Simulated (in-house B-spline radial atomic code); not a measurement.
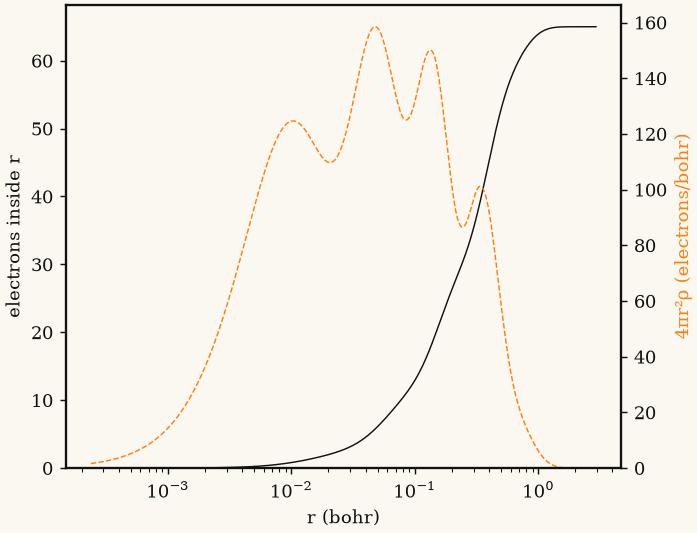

System: the Po¹⁹⁺ ion, configuration [Kr] 4d10 4f14 5s2 5p3 (open shells shared over both j by 2j + 1). The calculation used an in-house B-spline radial code at this level: Dirac-Hartree-Fock, average of configuration, Fermi nucleus, basis-set limit.

The plot shows the number of electrons inside radius r (solid) and the radial density 4πr²ρ (dashed).

### Read the plot.

The count levels off at 65 electrons. Half of them lie within 0.269 bohr, 90 % within 0.636 bohr and 99 % within 1.09 bohr. The radial density has minima at 0.021, 0.085 and 0.24 bohr, where the count stands at 2.0, 11.0 and 30.3; these part the shells that the density resolves.

A run of the calculation behind this took 1.2 s of wall time on one thread (processor not recorded).
